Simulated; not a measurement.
## S on Ag(111): change of the work function

How does S on the fcc site change the work function of Ag(111) as the layer fills?

Method: plane-wave DFT, PBE, built-in PAW.

## (1) Set-up

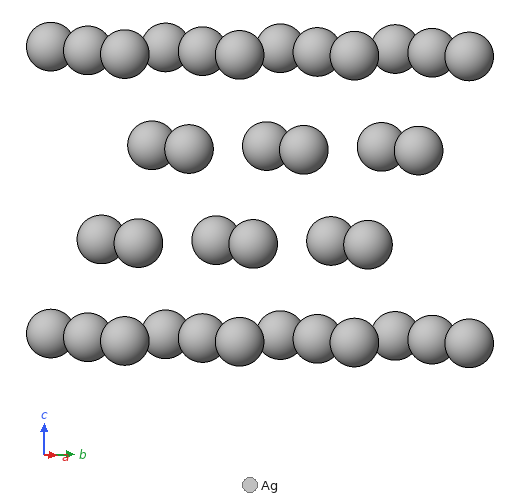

Start, viewed from the side, with the c axis up; silver light grey. 2×3×1 cells are drawn. Some periodic images of atoms are drawn too.

The cell holds 4 atoms: 4 Ag. Its edges and angles: a = 2.892 Å, b = 2.892 Å, c = 25.084 Å, α = 90.0°, β = 90.0°, γ = 60.0°. Vacuum lies along c.

## (2) The clean slab

The bare slab comes first, as the zero from which every change is counted. The two lowest layers are held at bulk places and the upper ones relax. The dipole correction removes the false field that a one-sided slab makes across the periodic vacuum, so each face gets a flat vacuum level of its own.

File input.yaml:

```yaml
crystal:
  lattice:
    - [2.8920667351, 0.0, 0.0]
    - [1.4460333675, 2.504603262, 0.0]
    - [0.0, 0.0, 25.084087803]
  atoms:
    - { symbol: Ag, position: [0.0, 0.0, 0.3587931947] }
    - { symbol: Ag, position: [0.3333333333, 0.3333333333, 0.4529310649] }
    - { symbol: Ag, position: [0.6666666667, 0.6666666667, 0.5470689351] }
    - { symbol: Ag, position: [0.0, 0.0, 0.6412068053] }
kpoints:
  mp_grid: { grid: [12, 12, 1] }
hamiltonian:
  xc: pbe
scf:
  occupations: { method: fermi_dirac, width: 0.1 }
  convergence: { dr2_threshold: 1.0e-08 }
efield:
  axis: 3
  dipole_correction: true
  ramp_position: 0.97
  ramp_width: 0.06
relax:
  f_tol: 0.02
  max_steps: 60
  constraints: [{ sites: [0, 1] }]
output:
  write_potential: true
  write_density: true
  volumetric_format: npy
```

Command:

```bash
$ dft run input.yaml --threads 4 --pin off --max-ram 16384MiB --backend cpu --events-out ev --progress --plain --runs-dir out
```

Numbers of over 12 decimals in the logs are rounded to 6 here.

Log:

```text
Engine: dft, aarch64-unknown-linux-gnu
Pseudopotentials: kind: paw
Pseudopotential: Ag, paw, valence charge 19, recommended cutoff 420 eV (normal), Ag.paw
Functional definition: PBE
  parameter kappa = 0.804
  parameter beta = 0.066725
  exchange = pbe_x(kappa = kappa, mu = beta*pi^2/3)
  correlation = pbe_c(beta = beta)
Crystal: 4 atoms, lattice volume = 181.696 Å³
Basis set: ecut = 420 eV, 3551 PW (Γ), exchange–correlation on 40×40×360 points (8 copies of the dense FFT grid, shifted against one another)
Bands: 46, of which v1, the nominal top of the filled ones, is band 38 counted from 1 (37 counted from 0)
Symmetry: 6 space group operations
k-points: 19 of 144 (time reversal used)
Non-local potential: Ag, projectors of the file, l = 0: 3, l = 1: 2, l = 2: 2, l = 3: 1
PAW form: soft (Blöchl's): semilocal exchange-correlation on the pseudo side does not see the compensation charge
PAW one-centre angular grid: Ag, 590 points (default); XC on 64 Gauss nodes
Initial density: superposition of atomic densities (neutral atoms: chi_scale 0, normalization atom), corrected by the library's trained network
Initial wavefunctions: pseudopotential atomic-orbital guess
Functional: x = pbe(κ = 0.804, μ = 0.219515), c = pbe(β = 0.066725)
SCF iter   1: F=—  HF=-30361.536039 eV  |F-HF|=—  |Δ(HF+E_count)|=         —  Δρ=1.43e-3  dr2=2.13e-2  ethr=1.77e-3  p=0.000 e·Å  D=4.57e-14 V/Å  ΔV_dip=-0.00 eV  dr2_dipole=1.51e-9  V_vac-E_F(+/−)=4.39/4.39 eV  ⟨swp⟩=7.4  Hψ=3672  notcnv=0  defer=12
efield: sawtooth ramp at fractional position 0.9700 (set: `efield.ramp_position`, or a place that a band, a saddle search or an elastic batch's reference lends), width 0.0600; the density the first Hamiltonian is built on has a dipole p = 0.000 e·Å; the dipole correction subtracts the counter field D = 4.57e-14 V/Å, which shifts the + side's vacuum level by -0.00 eV against the − side's; the planar-averaged density in the ramp window peaks in size at 3.3e-6 e/Å³
preconditioner: auto → LDOS  [metal: Δε(μ)=0.132 eV  Ē_g=9.346 eV  σ=0.100 eV  W_gap=0.32  n_scr=18 (ndim 8)  ℏωp=18.3 eV  f_vac=0.583  D(μ)=0.82/eV (n_scr^D=6)  β→1.0]
SCF iter   2: F=—  HF=-30361.540494 eV  |F-HF|=—  |Δ(HF+E_count)|=   4.46e-3  Δρ=1.71e-3  dr2=1.09e-2  ethr=2.80e-5  p=-0.000 e·Å  D=-9.70e-6 V/Å  ΔV_dip=0.00 eV  dr2_dipole=2.60e-10  V_vac-E_F(+/−)=4.43/4.43 eV  ⟨swp⟩=2.2  Hψ=1740  notcnv=0  defer=25
SCF iter   3: F=—  HF=-30361.538916 eV  |F-HF|=—  |Δ(HF+E_count)|=   1.58e-3  Δρ=5.15e-4  dr2=3.95e-4  ethr=1.43e-5  p=-0.000 e·Å  D=-2.40e-6 V/Å  ΔV_dip=0.00 eV  dr2_dipole=6.36e-10  V_vac-E_F(+/−)=4.45/4.45 eV  ⟨swp⟩=2.0  Hψ=1312  notcnv=0  defer=25
SCF iter   4: F=—  HF=-30361.538833 eV  |F-HF|=—  |Δ(HF+E_count)|=   8.26e-5  Δρ=7.08e-5  dr2=1.22e-5  ethr=5.20e-7  p=-0.000 e·Å  D=-1.66e-6 V/Å  ΔV_dip=0.00 eV  dr2_dipole=2.09e-10  V_vac-E_F(+/−)=4.45/4.45 eV  ⟨swp⟩=3.2  Hψ=1672  notcnv=0  defer=25
SCF iter   5: F=—  HF=-30361.538818 eV  |F-HF|=—  |Δ(HF+E_count)|=   1.50e-5  Δρ=2.65e-5  dr2=1.77e-6  ethr=1.60e-8  p=-0.000 e·Å  D=-4.26e-8 V/Å  ΔV_dip=0.00 eV  dr2_dipole=2.43e-12  V_vac-E_F(+/−)=4.45/4.45 eV  ⟨swp⟩=2.6  Hψ=1527  notcnv=0  defer=25
SCF iter   6: F=—  HF=-30361.538866 eV  |F-HF|=—  |Δ(HF+E_count)|=   4.84e-5  Δρ=9.20e-6  dr2=1.40e-7  ethr=2.33e-9  p=0.000 e·Å  D=9.11e-8 V/Å  ΔV_dip=-0.00 eV  dr2_dipole=3.10e-13  V_vac-E_F(+/−)=4.46/4.46 eV  ⟨swp⟩=2.1  Hψ=1220  notcnv=0  defer=25
SCF iter   7: F=—  HF=-30361.538866 eV  |F-HF|=—  |Δ(HF+E_count)|=   3.56e-8  Δρ=3.14e-6  dr2=2.09e-8  ethr=1.84e-10  p=0.000 e·Å  D=3.63e-8 V/Å  ΔV_dip=-0.00 eV  dr2_dipole=4.86e-13  V_vac-E_F(+/−)=4.46/4.46 eV  ⟨swp⟩=2.4  Hψ=1593  notcnv=0  defer=25
SCF iter   8: F=-30361.538866 eV  HF=-30361.538866 eV  |F-HF|=2.70e-9  |Δ(HF+E_count)|=   5.37e-9  Δρ=6.78e-7  dr2=5.63e-10  ethr=1.32e-11  p=-0.000 e·Å  D=-3.59e-9 V/Å  ΔV_dip=0.00 eV  dr2_dipole=3.26e-14  V_vac-E_F(+/−)=4.46/4.46 eV  ⟨swp⟩=8.7  Hψ=5215  notcnv=0
SCF 1 converged in 8 iterations: F = -30361.538866 eV  dr2 = 5.63e-10
  greatest PAW one-centre occupation: 1.000 electrons in one spin orbital (limit 2), on the Ag atom at site 1 (counted from 0), in its partial waves of l = 0
relax step   1: F+E_penalty+E_count = -30361.53886649 eV  Δ(F+E_penalty+E_count) = +0.000e0 eV  max|allowed force component| = 1.394e-1 eV/Å  Δτ_max = 0.0000 Å  (8 SCF iters, accepted)
Initial density: handed on by an earlier stage of this run
Initial wavefunctions: those handed on with the density
iter 1 solved again at ethr=1.65e-5 eV; its pass at ethr=3.10e-3 eV (dr2=1.25e-2 eV) is discarded
SCF iter   1: F=—  HF=-30361.545693 eV  |F-HF|=—  |Δ(HF+E_count)|=         —  Δρ=2.56e-3  dr2=1.12e-2  ethr=1.65e-5  p=-0.000 e·Å  D=-2.39e-8 V/Å  ΔV_dip=0.00 eV  dr2_dipole=8.08e-5  V_vac-E_F(+/−)=4.45/4.45 eV  ⟨swp⟩=2.0  Hψ=3443  notcnv=0  defer=33
efield: sawtooth ramp at fractional position 0.9700 (set: `efield.ramp_position`, or a place that a band, a saddle search or an elastic batch's reference lends), width 0.0600; the density the first Hamiltonian is built on has a dipole p = -0.000 e·Å; the dipole correction subtracts the counter field D = -2.39e-8 V/Å, which shifts the + side's vacuum level by +0.00 eV against the − side's; the planar-averaged density in the ramp window peaks in size at 6.5e-7 e/Å³
preconditioner: auto → LDOS  [metal: Δε(μ)=0.209 eV  Ē_g=9.267 eV  σ=0.100 eV  W_gap=0.48  n_scr=18 (ndim 8)  ℏωp=18.3 eV  f_vac=0.579  D(μ)=0.92/eV (n_scr^D=6)  β→1.0]
SCF iter   2: F=—  HF=-30361.545710 eV  |F-HF|=—  |Δ(HF+E_count)|=   1.70e-5  Δρ=2.20e-3  dr2=1.62e-2  ethr=1.47e-5  p=0.001 e·Å  D=1.26e-3 V/Å  ΔV_dip=-0.03 eV  dr2_dipole=1.53e-3  V_vac-E_F(+/−)=4.40/4.43 eV  ⟨swp⟩=2.1  Hψ=1485  notcnv=0  defer=33
SCF iter   3: F=—  HF=-30361.542220 eV  |F-HF|=—  |Δ(HF+E_count)|=   3.49e-3  Δρ=4.16e-4  dr2=3.20e-4  ethr=1.47e-5  p=-0.002 e·Å  D=-1.87e-3 V/Å  ΔV_dip=0.05 eV  dr2_dipole=4.02e-5  V_vac-E_F(+/−)=4.49/4.44 eV  ⟨swp⟩=2.0  Hψ=1399  notcnv=0  defer=33
SCF iter   4: F=—  HF=-30361.542196 eV  |F-HF|=—  |Δ(HF+E_count)|=   2.40e-5  Δρ=2.30e-4  dr2=1.11e-4  ethr=4.21e-7  p=-0.001 e·Å  D=-1.01e-3 V/Å  ΔV_dip=0.03 eV  dr2_dipole=2.24e-7  V_vac-E_F(+/−)=4.47/4.44 eV  ⟨swp⟩=2.2  Hψ=1528  notcnv=0  defer=33
SCF iter   5: F=—  HF=-30361.542168 eV  |F-HF|=—  |Δ(HF+E_count)|=   2.84e-5  Δρ=3.25e-5  dr2=3.43e-6  ethr=1.46e-7  p=-0.001 e·Å  D=-1.14e-3 V/Å  ΔV_dip=0.03 eV  dr2_dipole=7.57e-7  V_vac-E_F(+/−)=4.47/4.44 eV  ⟨swp⟩=2.0  Hψ=1327  notcnv=0  defer=33
SCF iter   6: F=—  HF=-30361.542212 eV  |F-HF|=—  |Δ(HF+E_count)|=   4.44e-5  Δρ=1.26e-5  dr2=3.00e-7  ethr=4.51e-9  p=-0.001 e·Å  D=-1.17e-3 V/Å  ΔV_dip=0.03 eV  dr2_dipole=8.95e-9  V_vac-E_F(+/−)=4.47/4.44 eV  ⟨swp⟩=2.0  Hψ=1297  notcnv=0  defer=33
SCF iter   7: F=—  HF=-30361.542212 eV  |F-HF|=—  |Δ(HF+E_count)|=   9.42e-8  Δρ=3.85e-6  dr2=3.53e-8  ethr=3.94e-10  p=-0.001 e·Å  D=-1.17e-3 V/Å  ΔV_dip=0.03 eV  dr2_dipole=3.57e-12  V_vac-E_F(+/−)=4.47/4.44 eV  ⟨swp⟩=2.0  Hψ=1501  notcnv=0  defer=33
SCF iter   8: F=-30361.542212 eV  HF=-30361.542212 eV  |F-HF|=3.05e-9  |Δ(HF+E_count)|=   2.53e-8  Δρ=8.96e-7  dr2=1.20e-9  ethr=1.32e-11  p=-0.001 e·Å  D=-1.16e-3 V/Å  ΔV_dip=0.03 eV  dr2_dipole=2.29e-11  V_vac-E_F(+/−)=4.47/4.44 eV  ⟨swp⟩=9.0  Hψ=5321  notcnv=0
SCF 2 converged in 8 iterations: F = -30361.542212 eV  dr2 = 1.20e-9
relax step   2: F+E_penalty+E_count = -30361.54221216 eV  Δ(F+E_penalty+E_count) = -3.346e-3 eV  max|allowed force component| = 5.879e-2 eV/Å  Δτ_max = 0.1208 Å  (8 SCF iters, accepted)
SCF iter   1: F=—  HF=-30361.543977 eV  |F-HF|=—  |Δ(HF+E_count)|=         —  Δρ=9.71e-4  dr2=1.77e-3  ethr=2.01e-5  p=-0.001 e·Å  D=-1.16e-3 V/Å  ΔV_dip=0.03 eV  dr2_dipole=5.25e-5  V_vac-E_F(+/−)=4.48/4.45 eV  ⟨swp⟩=3.8  Hψ=2048  notcnv=0  defer=33
efield: sawtooth ramp at fractional position 0.9700 (set: `efield.ramp_position`, or a place that a band, a saddle search or an elastic batch's reference lends), width 0.0600; the density the first Hamiltonian is built on has a dipole p = -0.001 e·Å; the dipole correction subtracts the counter field D = -1.16e-3 V/Å, which shifts the + side's vacuum level by +0.03 eV against the − side's; the planar-averaged density in the ramp window peaks in size at 7.8e-7 e/Å³
preconditioner: auto → LDOS  [metal: Δε(μ)=0.206 eV  Ē_g=9.288 eV  σ=0.100 eV  W_gap=0.47  n_scr=18 (ndim 8)  ℏωp=18.3 eV  f_vac=0.581  D(μ)=0.89/eV (n_scr^D=6)  β→1.0]
SCF iter   2: F=—  HF=-30361.544031 eV  |F-HF|=—  |Δ(HF+E_count)|=   5.33e-5  Δρ=9.28e-4  dr2=2.53e-3  ethr=2.33e-6  p=-0.002 e·Å  D=-1.70e-3 V/Å  ΔV_dip=0.04 eV  dr2_dipole=3.84e-5  V_vac-E_F(+/−)=4.50/4.46 eV  ⟨swp⟩=2.7  Hψ=1897  notcnv=0  defer=33
SCF iter   3: F=—  HF=-30361.543457 eV  |F-HF|=—  |Δ(HF+E_count)|=   5.73e-4  Δρ=1.90e-4  dr2=6.10e-5  ethr=2.33e-6  p=-0.001 e·Å  D=-6.14e-4 V/Å  ΔV_dip=0.02 eV  dr2_dipole=4.87e-6  V_vac-E_F(+/−)=4.47/4.45 eV  ⟨swp⟩=2.0  Hψ=1396  notcnv=0  defer=33
SCF iter   4: F=—  HF=-30361.543444 eV  |F-HF|=—  |Δ(HF+E_count)|=   1.35e-5  Δρ=8.92e-5  dr2=1.40e-5  ethr=8.03e-8  p=-0.001 e·Å  D=-8.67e-4 V/Å  ΔV_dip=0.02 eV  dr2_dipole=8.57e-9  V_vac-E_F(+/−)=4.47/4.45 eV  ⟨swp⟩=2.5  Hψ=1546  notcnv=0  defer=33
SCF iter   5: F=—  HF=-30361.543441 eV  |F-HF|=—  |Δ(HF+E_count)|=   2.96e-6  Δρ=1.46e-5  dr2=9.74e-7  ethr=1.84e-8  p=-0.001 e·Å  D=-8.27e-4 V/Å  ΔV_dip=0.02 eV  dr2_dipole=2.55e-7  V_vac-E_F(+/−)=4.47/4.45 eV  ⟨swp⟩=2.0  Hψ=1332  notcnv=0  defer=33
SCF iter   6: F=—  HF=-30361.543462 eV  |F-HF|=—  |Δ(HF+E_count)|=   2.13e-5  Δρ=4.76e-6  dr2=6.36e-8  ethr=1.28e-9  p=-0.001 e·Å  D=-8.00e-4 V/Å  ΔV_dip=0.02 eV  dr2_dipole=9.83e-9  V_vac-E_F(+/−)=4.47/4.45 eV  ⟨swp⟩=2.0  Hψ=1200  notcnv=0  defer=33
SCF iter   7: F=—  HF=-30361.543462 eV  |F-HF|=—  |Δ(HF+E_count)|=   2.79e-8  Δρ=1.89e-6  dr2=1.05e-8  ethr=1.32e-11  p=-0.001 e·Å  D=-7.97e-4 V/Å  ΔV_dip=0.02 eV  dr2_dipole=1.56e-11  V_vac-E_F(+/−)=4.47/4.45 eV  ⟨swp⟩=9.1  Hψ=5612  notcnv=0
SCF iter   8: F=-30361.543462 eV  HF=-30361.543462 eV  |F-HF|=1.14e-9  |Δ(HF+E_count)|=   4.16e-9  Δρ=4.66e-7  dr2=2.72e-10  ethr=1.32e-11  p=-0.001 e·Å  D=-7.96e-4 V/Å  ΔV_dip=0.02 eV  dr2_dipole=1.28e-13  V_vac-E_F(+/−)=4.47/4.45 eV  ⟨swp⟩=8.2  Hψ=5047  notcnv=0
SCF 3 converged in 8 iterations: F = -30361.543462 eV  dr2 = 2.72e-10
relax step   3: F+E_penalty+E_count = -30361.54346218 eV  Δ(F+E_penalty+E_count) = -1.250e-3 eV  max|allowed force component| = 3.526e-3 eV/Å  Δτ_max = 0.0437 Å  (8 SCF iters, accepted)
NSCF: frozen V_eff on 19 k-points
the band table was solved once a step of the walk had ended and its energy, with any forces and stress, was formed, with the checks that follow a solve (4634 applications of the Hamiltonian). They found nothing against the state; the energy, forces and stress were not computed again (output.eigenvalues in the input reference)
SCF converged after 8 iterations
Free energy (F): -30361.543462 eV
Harris-Foulkes:  -30361.543462 eV  (|F-HF|=1.14e-9)
Internal energy: -30361.511446 eV  (E = F + TS)
E sigma→0 (E₀):  -30361.527454 eV
Entropy (-TS):   -0.032016 eV (-8.004 meV/atom)
Fermi energy:    3.774940 eV
Dipole field:    D = -0.000797 V/Å  (p = -0.000800 e·Å, saw-weighted, corrected)
Work function:   Φ+ = 4.4694 eV   Φ− = 4.4494 eV
Levels:          The Fermi level and band energies are counted from a zero that moves with the ramp; work functions are not
--- Per-component energies (eV) ---
  E_band       = -1960.547772
  E_kinetic    = 2109.099074
  E_local      = -128020.276721  (includes V_loc(G=0)·N_el)
  E_nonlocal   = 320.756909
  E_hartree    = 63107.808712
  E_xc         = -738.272181
  E_vxc        = -937.843934  (∫ρ·V_xc dr)
  E_paw        = -15609.056264  (= ΣΔE_a)
  E_vpaw       = -1647.903651  (= ΣTr[D̂ρ^β])
  E_aug_tail   = 0.001306  (compensation charges beyond the density's cutoff)
  E_efield     = 0.000000  (sawtooth field / dipole correction)
  E_vefield    = 0.001582  (∫n·V_field dr)
  E_ewald      = 48468.427718
  E_smearing   = -0.032016  (= −TS)
  E_closure    = -0.000000  (closes the sum)
  Σ components = -30361.543462   (vs F -30361.543462, Δ=0.00e0)
--- Forces (eV/Å), atoms counted from 1 ---
  atom   1  Ag    -0.00000000     0.00000000    -0.13252267
  atom   2  Ag     0.00000000    -0.00000000     0.12981901
  atom   3  Ag    -0.00000000    -0.00000000     0.00352623
  atom   4  Ag    -0.00000000     0.00000000    -0.00082127
  max |Σ_I F_I| component: 1.31e-6 eV/Å
--- Band table (eV; the first three rows and the last of 19) ---
  k-point 0: bands = [... 34 lower, 0.3804, 0.4880, 0.4880, 0.7234, 0.7234, 2.7357, 3.9494, 7.7601, ... 4 higher]
  k-point 1: bands = [... 34 lower, 0.3192, 0.4035, 0.4876, 0.7293, 1.0045, 3.0032, 4.3438, 7.8970, ... 4 higher]
  k-point 2: bands = [... 34 lower, 0.1786, 0.4121, 0.4831, 0.7430, 1.5725, 3.6517, 5.3129, 8.3086, ... 4 higher]
  k-point 18: bands = [... 34 lower, 0.6631, 0.6714, 7.1502, 7.3285, 7.3357, 8.0731, 8.0825, 8.4313, ... 4 higher]
--- Relaxed structure (3 steps of the walk, 3 accepted, 0 SCFs on fresh bases) ---
  F+E_penalty+E_count = -30361.54346218 eV   max|allowed force component| = 3.526e-3 eV/Å
  atoms:
    - { symbol: Ag, position: [0.0, 0.0, 0.3587931947] }
    - { symbol: Ag, position: [0.333333, 0.333333, 0.452931] }
    - { symbol: Ag, position: [0.666667, 0.666667, 0.548158] }
    - { symbol: Ag, position: [2.5445411143007138e-18, -1.1400014308197316e-18, 0.644283] }
```

Wall time 11 s (4 threads of Arm Neoverse V1, shared host); peak memory 0.51 GiB; 41 s of CPU time.

Step by step:

| step | energy less that of the first step (eV) | largest force component (eV/Å) |
| --- | --- | --- |
| 1 | 0.0000 | 0.1394 |
| 2 | -0.0033 | 0.0588 |
| 3 | -0.0046 | 0.0035 |

The run keeps the 6 symmetry operations that it works with, so distortions that break them were not tested.

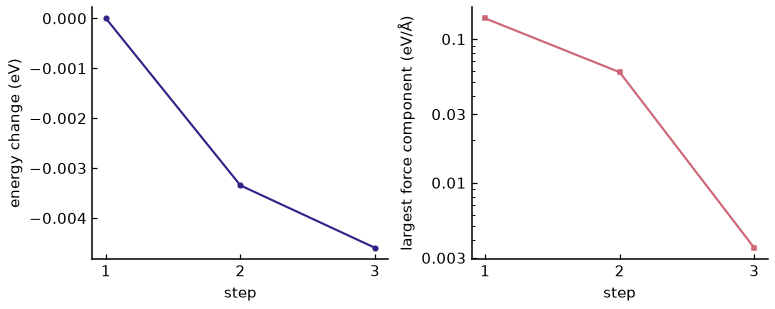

Energy and largest force along the relaxation.

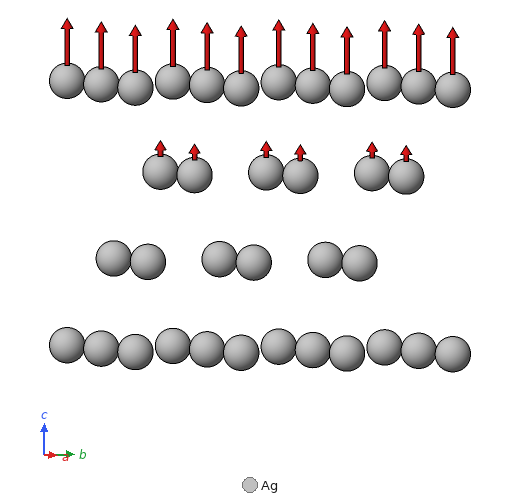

Displacements in the relaxation, exaggerated; the longest in the cell stands for 0.08 Å. 2×3×1 cells are drawn. Some periodic images of atoms are drawn too.

The atoms that moved most (Å):

| atom | dx | dy | dz | length |
| --- | --- | --- | --- | --- |
| Ag4 | 0.000 | 0.000 | 0.077 | 0.077 |
| Ag3 | 0.000 | 0.000 | 0.027 | 0.027 |

Final coordinates:

```cif
data_structure
_symmetry_space_group_name_H-M 'P 1'
_symmetry_Int_Tables_number 1
_cell_length_a 2.8921
_cell_length_b 2.8921
_cell_length_c 25.0841
_cell_angle_alpha 90.000
_cell_angle_beta 90.000
_cell_angle_gamma 60.000
_cell_volume 181.70
loop_
_atom_site_label
_atom_site_type_symbol
_atom_site_fract_x
_atom_site_fract_y
_atom_site_fract_z
_atom_site_occupancy
Ag1 Ag 0.00000 0.00000 0.35879 1
Ag2 Ag 0.33333 0.33333 0.45293 1
Ag3 Ag 0.66667 0.66667 0.54816 1
Ag4 Ag 0.00000 0.00000 0.64428 1
```

Numbers from this step:

- energy at zero smearing: -30361.5275 eV
- work function, upper face: 4.469 eV
- dipole along the normal: -8.00e-4 e·Å

Running mean over 2.361 Å of the planar mean; the ramp of the sawtooth is left out. Electron's electrostatic potential energy less the Fermi level against z:

| z (Å) | electron's electrostatic potential energy less the Fermi level (eV) |
| --- | --- |
| 4 | 4.45 |
| 5 | 4.44 |
| 6 | 4.38 |
| 7 | 3.48 |
| 8 | -2.25 |
| 9 | -5.85 |
| 10 | -6.03 |
| 11 | -6.05 |
| 12 | -5.92 |
| 13 | -5.89 |
| 14 | -5.97 |
| 15 | -5.68 |
| 16 | -5.86 |
| 17 | -3.28 |
| 18 | 2.97 |
| 19 | 4.36 |
| 20 | 4.46 |
| 21 | 4.47 |
| 22 | 4.47 |

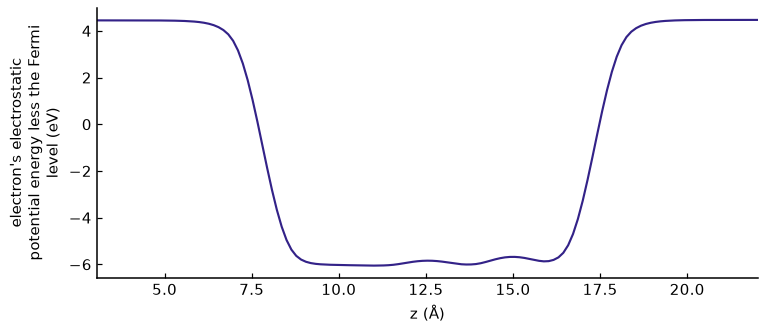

Electron's electrostatic potential energy less the Fermi level against z.

The relaxation took 3 steps and lowered the energy by 0.0046 eV; the largest force on the free atoms ends at 0.0035 eV/Å.

The work function of the upper face is 4.47 eV.

(Continued in part 2 of 4.)

[Logs are printed without paths, hosts, clocks, repeated set-up lines and the standing remarks that a program may print on its own settings, such as how far it seeks lower states.]

[Hosts, paths, dates, database ids (printed as entryN), source tags and the programs' standing remarks are cut or masked in the printed files.]

[Maps of the electrostatic potential energy from the program leave out the sawtooth potential of an applied field or a dipole correction, so their vacuum need not be flat; planar profiles and work functions include it.]
